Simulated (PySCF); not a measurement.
## Single-point calculation of CF₂ (charge +1)

CF₂, charge +1, multiplicity 2, computed with SVWN5/def2-TZVPP, UKS (PySCF 2.14.0).

The geometry was optimised with PBE0-D4/def2-TZVP.

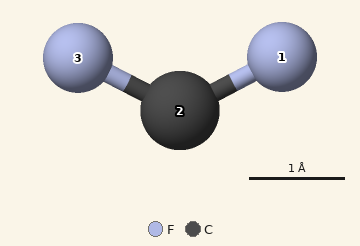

**Figure 1.** The structure (ball-and-stick view, seen on its broad side; atoms are numbered from 1 in the order of the input). Bond lengths as drawn: C–F 1.21 Å.

### Input (job.py)
```python
from pyscf import gto, dft

system = gto.M(
    atom='geometry.xyz',
    charge=1,
    max_memory=1860,
    basis='def2-tzvpp',
    verbose=3,
    spin=1,
)

myscf = dft.UKS(system)
myscf.xc = 'svwn'
myscf.conv_tol = 1e-10
myscf.grids.level = 5
myscf.kernel()
if not myscf.converged:
    myscf = myscf.newton().run(myscf.mo_coeff, myscf.mo_occ)

e_final = myscf.e_tot
print(f'total energy: {e_final:.8f} hartree')
```

### File geometry.xyz
```
3

F      0.362819     1.002111     0.290436
C      0.277417    -0.196983     0.124066
F     -0.628666    -0.749141    -0.464987
```

Machine: 1 thread of Arm Neoverse V1, 24 GiB of memory available, shared host.

Launch command:
```bash
OMP_NUM_THREADS=1 python job.py
```

### Log
```
WARN: HOMO -0.222873151586775 >= LUMO -0.222873151586775

converged SCF energy = -235.789317355953  <S^2> = 0.75203443  2S+1 = 2.0020334
total energy: -235.78931736 hartree
```

### Results in brief

- outcome: converged
- total energy: −235.789317 hartree
- basis functions: 93
- ⟨S²⟩: 0.752
- wall time: 11 s
- peak memory: 0.29 GiB

Further notes kept with the run: dipole of an ion depends on the origin.
